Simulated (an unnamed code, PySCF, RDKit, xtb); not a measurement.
# Which structure has the formula SbHF−?, part 2 of 2

Only the formula SbHF− is given (charge -1). Aim: find the structure of lowest free energy at 298.15 K, then its properties.

xtb, the unnamed code and PySCF; isolated molecules. The steps go on from the part before.

## Step 13: Frequencies after a tight-binding relaxation (GFN2-xTB)

start.xyz

```xyz
3
c779
F     -1.271862    -0.905608     0.157881
Sb     0.440736    -0.215567    -0.812451
H      1.482715    -1.313815     0.068640
```

The run is started by

```sh
$ xtb start.xyz --gfn 2 --ohess tight --chrg -1
```

The log of the run (excerpt; [...] marks lines left out):

```text
* xtb version 6.7.1
[...]
          :  # basis functions                  15          :
[...]
          :  # electrons                        14          :
[...]
          :  Hamiltonian                  GFN2-xTB          :
[...]
          :  net charge                         -1          :
          :  unpaired electrons                  0          :
[...]
   *** convergence criteria satisfied after 9 iterations ***
[...]
   *** GEOMETRY OPTIMIZATION CONVERGED AFTER 15 ITERATIONS ***
[...]
   *** convergence criteria satisfied after 3 iterations ***
[...]
         ::                     SUMMARY                     ::
         :::::::::::::::::::::::::::::::::::::::::::::::::::::
         :: total energy              -7.666880668195 Eh    ::
         :: gradient norm              0.000010459903 Eh/a0 ::
         :: HOMO-LUMO gap              1.598205894717 eV    ::
         ::.................................................::
         :: SCC energy                -7.667007986601 Eh    ::
         :: -> isotropic ES            0.169388203762 Eh    ::
         :: -> anisotropic ES         -0.005937243992 Eh    ::
         :: -> anisotropic XC         -0.002730768401 Eh    ::
         :: -> dispersion             -0.004630205419 Eh    ::
         :: repulsion energy           0.000127318406 Eh    ::
         :: add. restraining           0.000000000000 Eh    ::
         :: total charge              -1.000000000000 e     ::
         :::::::::::::::::::::::::::::::::::::::::::::::::::::
[...]
         7        2.0000           -0.0857595              -2.3336 (HOMO)
         8                         -0.0270265              -0.7354 (LUMO)
[...]
     #   Z          covCN         q      C6AA      α(0)
     1   9 F        0.648    -0.552    15.622     4.665
     2  51 Sb       1.031     0.097   447.543    42.164
     3   1 H        0.384    -0.545   368.525    34.305
[...]
molecular dipole:
                 x           y           z       tot (Debye)
 q only:       -0.236       2.262      -0.367
   full:       -0.033       2.150      -0.294       5.516
molecular quadrupole (traceless):
[...]
          | TOTAL ENERGY               -7.666880668195 Eh   |
          | TOTAL ENTHALPY             -7.658431045548 Eh   |
          | TOTAL FREE ENERGY          -7.689648129229 Eh   |
          | GRADIENT NORM               0.000010462664 Eh/α |
[...]
```

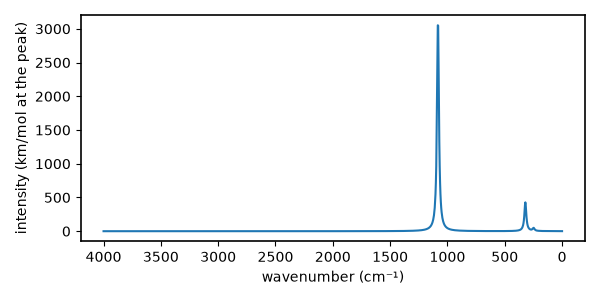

Harmonic infrared spectrum, unscaled, lines broadened by 10 cm⁻¹.

## Step 14: Electronic excitations (TD-PBE0/def2-SVPD)

An in-house driver calls PySCF's response routines at TD-PBE0/def2-SVPD; it has no typed input.

The log of the run:

```text
coarse grid: 15800 points
cycle   1  E = -339.1857324214  dE = -2.433e+01  |g| = 2.454e+00  |ddm| = 1.072e+01
cycle   2  E = -338.6886231066  dE =  4.971e-01  |g| = 2.544e+00  |ddm| = 3.192e+01
cycle   3  E = -340.4593817518  dE = -1.771e+00  |g| = 6.473e-01  |ddm| = 3.134e+01
cycle   4  E = -340.5049267289  dE = -4.554e-02  |g| = 5.725e-01  |ddm| = 8.328e-01
cycle   5  E = -340.5631505648  dE = -5.822e-02  |g| = 5.491e-02  |ddm| = 3.916e-01
cycle   6  E = -340.5642247444  dE = -1.074e-03  |g| = 1.279e-02  |ddm| = 9.437e-02
cycle   7  E = -340.5642890645  dE = -6.432e-05  |g| = 4.639e-03  |ddm| = 2.892e-02
cycle   8  E = -340.5642993395  dE = -1.027e-05  |g| = 4.803e-04  |ddm| = 8.081e-03
cycle   9  E = -340.5642994378  dE = -9.829e-08  |g| = 1.534e-04  |ddm| = 1.061e-03
final grid: 31024 points
cycle  10  E = -340.5644276178  dE = -7.435e-08  |g| = 2.486e-04  |ddm| = 7.984e-04
cycle  11  E = -340.5644275908  dE =  2.698e-08  |g| = 4.602e-04  |ddm| = 5.855e-04
cycle  12  E = -340.5644276342  dE = -4.340e-08  |g| = 3.919e-05  |ddm| = 3.136e-04
cycle  13  E = -340.5644276347  dE = -4.831e-10  |g| = 3.622e-06  |ddm| = 5.852e-05
converged SCF energy = -340.5644276347

Static polarisability (au): isotropic 66.955, principal 59.822 66.338 74.706

Singlet excitations
state   eV       nm        f      main configurations
  1   1.6376    757.1   0.00001   H->L 1.00
  2   2.7786    446.2   0.04877   H->L+1 0.99
  3   4.1068    301.9   0.11501   H->L+2 0.98
  4   4.9055    252.7   0.01254   H-1->L 0.93
  5   5.3914    230.0   0.08015   H->L+3 0.87, H-1->L+1 0.08
  6   5.4926    225.7   0.00308   H->L+5 0.96
  7   5.6563    219.2   0.24154   H->L+4 0.94
  8   6.1578    201.3   0.18979   H->L+6 0.92

Triplet excitations (Tamm-Dancoff, eV): 0.9438 2.4687 3.4504
```

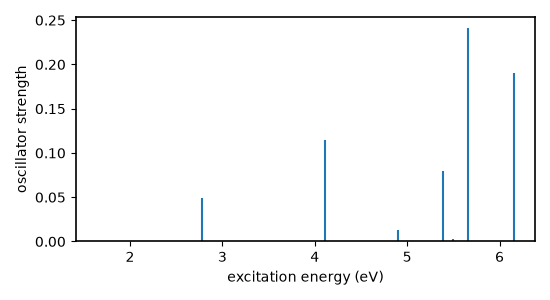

Vertical excitations as sticks.

The roots found:

```csv
excited state,energy (eV),strength
1,1.638,0.0000
2,2.779,0.0488
3,4.107,0.1150
4,4.905,0.0125
5,5.391,0.0801
6,5.493,0.0031
7,5.656,0.2415
8,6.158,0.1898
```

## Step 15: One electron fewer at the same geometry (PBE0/def2-TZVPD)

input.yaml

```yaml
crystal:
  periodic: [false, false, false]
  atoms:
    - {symbol: F, position_ang: [-1.271862, -0.905608, 0.157881]}
    - {symbol: Sb, position_ang: [0.440736, -0.215567, -0.812451]}
    - {symbol: H, position_ang: [1.482715, -1.313815, 0.068640]}
basis:
  gaussian:
    orbitals: def2-TZVPD
total_charge: 0
magnetization:
  spin_polarized: true
  initial_magnetization: 1
hamiltonian:
  xc: pbe0
```

The run is started by

```sh
$ dft run input.yaml --threads 1 --pin off --max-ram 2610MiB --events-out events.jsonl --progress --plain --runs-dir runs
```

The log of the run:

```text
Warning: RAYON_NUM_THREADS=1 ignored (pool sized by the plan → 1); use --threads N
[... 2 set-up lines as earlier in the session ...]
  parameter a = 0.25
  parameter kappa = 0.804
  parameter beta = 0.06672455060314922
  exchange = (1 - a)*pbe_x(kappa = kappa, mu = beta*pi^2/3) + a*exact_x
  correlation = pbe_c(beta = beta)
731 factors; their error is unknown
mean field evaluation 1: about -9266.4459 eV, gradient 2.8e1 eV
mean field evaluation 2: about -9238.8360 eV, gradient 9.2e1 eV
mean field evaluation 4: about -9269.1234 eV, gradient 2.6e0 eV
mean field evaluation 8: about -9269.1504 eV, gradient 6.7e-2 eV
mean field evaluation 16: about -9269.3313 eV, gradient 2.4e-4 eV
mean field -9269.33127124 eV, -340.6416412397 hartree, gradient 1.9e-5 eV, S^2 0.754478; 0 other end points of the search recorded, 0 dependent functions left out
reference -9269.33130233 eV, -340.6416423821 hartree; 17, 16 occupied and 88, 89 virtual orbitals, 731 factors
Total energy: -9269.33130233 eV, -340.6416423821 hartree
```

Run time: 8.5 s. Hardware: 1 thread of Intel Xeon at 2.50GHz (Skylake/Cascade Lake), shared host.

Difference from the parent: 1.43 eV.

## Step 16: The triplet at the same geometry (PBE0/def2-TZVPD)

Changes to input.yaml since step 15:

```diff
@@ -9,7 +9,7 @@
     orbitals: def2-TZVPD
-total_charge: 0
+hamiltonian:
+  xc: {name: PBE0}
 magnetization:
   spin_polarized: true
-  initial_magnetization: 1
-hamiltonian:
-  xc: pbe0
+  initial_magnetization: 2
+total_charge: -1
```

The run is started by

```sh
$ dft run input.yaml --threads 1 --pin off --max-ram 2610MiB --events-out events.jsonl --progress --plain --runs-dir runs
```

The log of the run (excerpt; [...] marks lines left out):

```text
Warning: RAYON_NUM_THREADS=1 ignored (pool sized by the plan → 1); use --threads N
[... 7 set-up lines as earlier in the session ...]
731 factors; their error is unknown
mean field evaluation 1: about -9257.1059 eV, gradient 5.6e1 eV
mean field evaluation 2: about -9243.0360 eV, gradient 9.5e1 eV
mean field evaluation 4: about -9269.5906 eV, gradient 2.5e0 eV
mean field evaluation 8: about -9269.6243 eV, gradient 1.7e-1 eV
mean field evaluation 16: about -9269.8058 eV, gradient 9.9e-4 eV
mean field -9269.80583589 eV, -340.6590811688 hartree, gradient 3.1e-5 eV, S^2 2.006021; 0 other end points of the search recorded, 0 dependent functions left out
reference -9269.80586186 eV, -340.6590821233 hartree; 18, 16 occupied and 87, 89 virtual orbitals, 731 factors
Total energy: -9269.80586186 eV, -340.6590821233 hartree
```

Run time: 7.2 s. Hardware: 1 thread of Intel Xeon at 2.50GHz (Skylake/Cascade Lake), shared host.

It lies 0.95 eV above the singlet.

## Step 17: Stability of the closed-shell solution (PBE0/def2-SVP)

Changes to start.xyz since step 13:

```diff
@@ -1,3 +1,3 @@
 3
-c779
+FHSb
 F     -1.271862    -0.905608     0.157881
```

calc.py

```python
from pyscf import gto, dft

molecule = gto.Mole()
molecule.atom = 'start.xyz'
molecule.verbose = 3
molecule.charge = -1
molecule.basis = 'def2-svp'
molecule.ecp = {'Sb': 'def2-svp'}
molecule.max_memory = 1860
molecule.build()

mf = dft.RKS(molecule, xc='pbe0')
mf = mf.density_fit(auxbasis='def2-universal-jkfit')
mf.max_cycle = 100
mf.grids.level = 3
mf.kernel()
if not mf.converged:
    mf = mf.newton().run(mf.mo_coeff, mf.mo_occ)

etot = mf.e_tot
print('E = %.10f Eh' % etot)
mo_i, mo_e, stable_i, stable_e = mf.stability(internal=True, external=True, return_status=True)
print('stable: internal', stable_i, 'external', stable_e)
```

The run is started by

```sh
$ OMP_NUM_THREADS=1 python calc.py
```

The log of the run:

```text
converged SCF energy = -340.535682523731
E = -340.5356825237 Eh
<class 'pyscf.df.df_jk.DFRKS'> wavefunction is stable in the internal stability analysis
<class 'pyscf.df.df_jk.DFRKS'> wavefunction is stable in the real -> complex stability analysis
<class 'pyscf.df.df_jk.DFRKS'> wavefunction is stable in the RHF/RKS -> UHF/UKS stability analysis
stable: internal True external True
```

## Step 18: Outcome

The summary covers parts 1 to 2.

```
                                                               quantity                                                                  value
                                                 lowest structure found                                                 [F][SbH-], singlet, Cs
                                                          next finalist                          [F][SbH-], triplet, 22.0 kcal/mol higher in G
                              share at equilibrium, among the finalists                                                                100.0 %
                                                                 funnel  3 starts, 2 minima at GFN2-xTB, 4 screening runs, 3 relaxed, 2 ranked
      harmonic wavenumbers, lowest and highest (B3LYP-D3(BJ)/def2-SVPD)                                                      451 and 1769 cm⁻¹
                                    rotational constants, same geometry                                             5.513, 0.2353, 0.2257 cm⁻¹
                                          HOMO energy (PBE0/def2-TZVPD)                                                                0.52 eV
                                          LUMO energy (PBE0/def2-TZVPD)                                                                3.47 eV
HOMO–LUMO gap (to an unbound level, set by the basis) (PBE0/def2-TZVPD)                                                                2.95 eV
                                  lowest excitation (TD-PBE0/def2-SVPD)                                                    1.64 eV (f = 0.000)
                           strongest of the states computed, same level                                                    5.66 eV (f = 0.242)
                    lowest triplet excitation, same level, Tamm-Dancoff                                                                0.94 eV
                                             vertical detachment energy                                                                1.43 eV
                                          vertical triplet less singlet                                                               +0.95 eV
```

The lowest structure found is `[F][SbH-]`. Among the finalists first place is clear (22.0 kcal/mol); structures outside the list aren't covered. r2SCAN-D4/def2-SVPD, B3LYP-D3(BJ)/def2-SVPD, HF/def2-TZVPPD and MP2/def2-TZVPPD already put its bonding pattern lowest among the structures in one piece. Spin-orbit coupling, which matters for elements this heavy, is left out. A candidate that fell apart on refinement lay below the next finalist; fragments are not ranked, and their entropy would favour them further. In an anion, excitations above the detachment energy lie in the continuum and hang on the basis, so they needn't be bound states. The search is not exhaustive (a finite list of starts, one conformer a finalist), so a lower isomer can't be ruled out.
